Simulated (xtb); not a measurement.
**GFN2-xTB run of C2H6SeSi (SMILES [SeH][SiH]1CC1)**

We compute a structure relaxation of C2H6SeSi. 

The calculation is run with xtb 6.7.1.

2 further runs of the same task are left out: 2 set aside as unsound or not needed.

### 1 The molecule

C2H6SeSi has 10 atoms, charge 0, and is taken as a singlet. As SMILES, `[SeH][SiH]1CC1`. All atoms were displaced at random from a relaxed shape. The run starts from this shape.

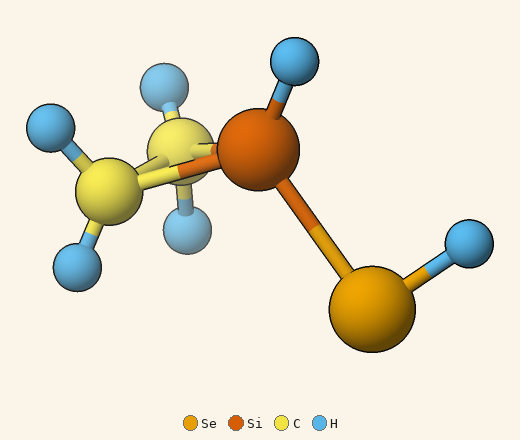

Viewed from a chosen angle; selenium amber, silicon orange, carbon yellow, hydrogen blue.

### 2 A structure relaxation at GFN2-xTB

Input file xcontrol:

```
$opt
   hessian=lindh
$end
```

Input file mol.coord:

```
$coord
     -2.284111966835      2.356658552760     -3.696757834038  se
     -1.212939610352      0.923225698186      0.504349005401  si
      0.660081335332     -2.192630325142      0.580504968224  c
      2.373514909791      0.263106568332      0.803001322137  c
     -4.940537774744      2.497707710702     -3.117443393273  h
     -2.821096542409      1.552769059344      2.200945120090  h
      0.515101547050     -3.409840716536      1.892447330245  h
      1.299904806608     -3.182695636356     -1.354725761483  h
      3.711422108765      0.573267317166     -0.495864135102  h
      3.029627820261      0.390266239258      2.721073338632  h
$end
```

Launch:

```bash
xtb --gfn 2 -o tight --input xcontrol -- mol.coord > xtb.out 2> xtb.err
```

What it wrote:

```text
* xtb version 6.7.1
[...]
          :  # basis functions                  34          :
[...]
          :  # electrons                        24          :
[...]
          :  Hamiltonian                  GFN2-xTB          :
[...]
          :  net charge                          0          :
          :  unpaired electrons                  0          :
[...]
   *** convergence criteria satisfied after 14 iterations ***
[...]
   *** GEOMETRY OPTIMIZATION CONVERGED AFTER 36 ITERATIONS ***
[...]
   *** convergence criteria satisfied after 3 iterations ***
[...]
         ::                     SUMMARY                     ::
         :::::::::::::::::::::::::::::::::::::::::::::::::::::
         :: total energy             -12.202535708970 Eh    ::
         :: gradient norm              0.000207993047 Eh/a0 ::
         :: HOMO-LUMO gap              3.696244863775 eV    ::
         ::.................................................::
         :: SCC energy               -12.337127158467 Eh    ::
         :: -> isotropic ES            0.020756840682 Eh    ::
         :: -> anisotropic ES          0.001210780880 Eh    ::
         :: -> anisotropic XC          0.004983667911 Eh    ::
         :: -> dispersion             -0.005937230640 Eh    ::
         :: repulsion energy           0.134591449498 Eh    ::
         :: add. restraining           0.000000000000 Eh    ::
         :: total charge               0.000000000000 e     ::
         :::::::::::::::::::::::::::::::::::::::::::::::::::::
[...]
        12        2.0000           -0.3662061              -9.9650 (HOMO)
        13                         -0.2303716              -6.2687 (LUMO)
[...]
     #   Z          covCN         q      C6AA      α(0)
     1  34 se       1.799    -0.412   249.922    27.548
     2  14 si       3.549     0.464    99.966    19.260
     3   6 c        3.702    -0.146    23.484     6.929
     4   6 c        3.702    -0.145    23.460     6.926
     5   1 h        0.925     0.151     1.387     1.842
     6   1 h        0.921    -0.038     3.811     3.053
     7   1 h        0.926     0.024     2.675     2.557
     8   1 h        0.926     0.039     2.465     2.455
     9   1 h        0.926     0.041     2.438     2.442
    10   1 h        0.926     0.022     2.696     2.568
[...]
molecular dipole:
                 x           y           z       tot (Debye)
 q only:       -0.180      -0.546       0.695
   full:       -0.053      -0.608       0.703       2.366
molecular quadrupole (traceless):
[...]
          | TOTAL ENERGY              -12.202535708970 Eh   |
          | GRADIENT NORM               0.000207993047 Eh/α |
          | HOMO-LUMO GAP               3.696244863775 eV   |
           -------------------------------------------------
[...]
```

Standard error:

```text
normal termination of xtb
```

It took 0.46 s on 1 thread of Intel Xeon at 2.50GHz (Skylake/Cascade Lake), shared host.

Step by step:

```
step  energy from the first frame kept (eV)
   0                                 0.0000
   2                                -1.3359
   4                                -1.3737
   6                                -1.3821
   8                                -1.3857
  10                                -1.3898
  12                                -1.3917
  14                                -1.3952
  16                                -1.3906
  18                                -1.4006
  20                                -1.4025
  22                                -1.4039
  24                                -1.4043
  26                                -1.4045
  28                                -1.4047
  30                                -1.4049
  32                                -1.4050
  34                                -1.4051
  35                                -1.4051
```

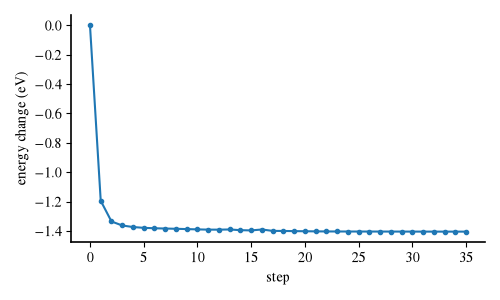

Energy along the run.

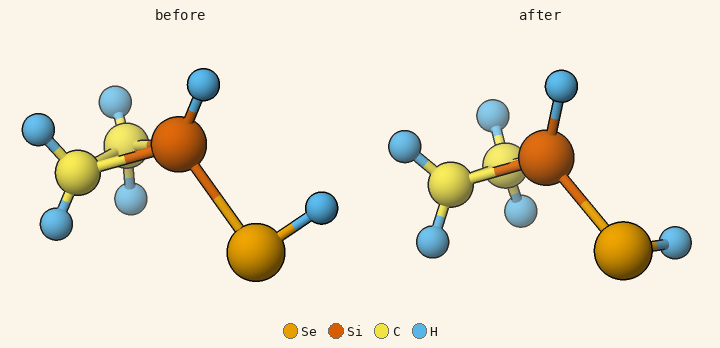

Before and after, at one scale.

After the run. Bond lengths: Se1–Si2 2.281 Å, Si2–C3 1.883 Å, Si2–C4 1.881 Å, C3–C4 1.537 Å, Se1–H5 1.437 Å, Si2–H6 1.451 Å, C3–H7 1.079 Å, C3–H8 1.081 Å, C4–H9 1.081 Å, C4–H10 1.080 Å. Some angles: Se1–Si2–C3 117.6°, Se1–Si2–C4 117.5°, C3–Si2–C4 48.2°, Si2–C3–C4 65.8°, Si2–C4–C3 66.0°, Se1–Si2–H6 113.8°, C3–Si2–H6 122.3°, C4–Si2–H6 122.3°, Si2–Se1–H5 95.1°, Si2–C3–H7 119.7°.

### 3 Outcome

At GFN2-xTB:

| quantity | value |
| --- | --- |
| total energy at the end | -12.20254 Eh |
| dipole moment | 2.37 D |
| HOMO energy | -9.96 eV |
| LUMO energy | -6.27 eV |
| HOMO–LUMO gap | 3.70 eV |
| dispersion energy | -15.59 kJ/mol |
| mean polarisability (D4 model) | 75.6 bohr³ |

At the final geometry: Bond lengths: Se1–Si2 2.281 Å, Si2–C3 1.883 Å, Si2–C4 1.881 Å, C3–C4 1.537 Å, Se1–H5 1.437 Å, Si2–H6 1.451 Å, C3–H7 1.079 Å, C3–H8 1.081 Å, C4–H9 1.081 Å, C4–H10 1.080 Å. Some angles: Se1–Si2–C3 117.6°, Se1–Si2–C4 117.5°, C3–Si2–C4 48.2°, Si2–C3–C4 65.8°, Si2–C4–C3 66.0°, Se1–Si2–H6 113.8°, C3–Si2–H6 122.3°, C4–Si2–H6 122.3°, Si2–Se1–H5 95.1°, Si2–C3–H7 119.7°. The optimisation took 36 steps and changed the energy by -1.405 eV. Mulliken charges run from -0.41 on Se1 to +0.46 on Si2.
